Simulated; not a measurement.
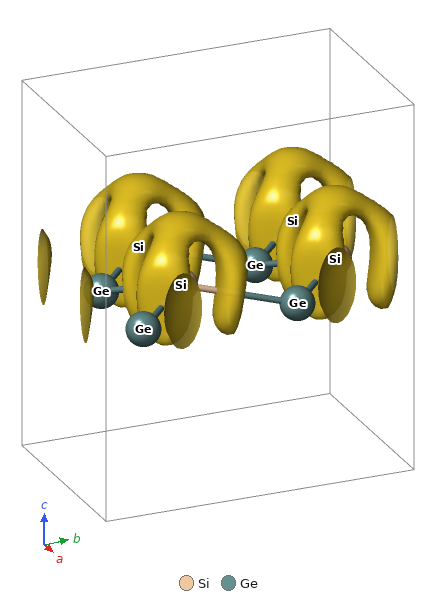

Figure. SiGe (slab). Isosurface of the electron localisation function at 0.8 (yellow), seen slightly off an axis. Core shells and regions of very low density are left out. Sticks mark near contacts.

A point of a scan over the structure, not its minimum; not relaxed (largest force 0.6 eV/Å); PAW files of the earlier set (soft_1).

Theory: DFT PBE, scalar-relativistic, plane waves, PAW.

Question: What do the ELF domains correspond to?

Answer: The surface consists of one region on Si in which the atom's valence shell and bonds are merged, counted in one cell of 2 atoms. Counts are for one cell; the picture repeats the cell along the surface. Along the contacts the grid gives the following. Si–Ge (2.23 Å): the ELF peaks at about 0.90 between the atoms; localised, covalent bonding.

Time and hardware: the PBE single point behind this (2 atoms in its input) took 17 s (wall time) on one thread of Intel Xeon Platinum 8259CL (Skylake/Cascade Lake), with a peak memory of 0.53 GiB. The host was shared, and the program was a development build.
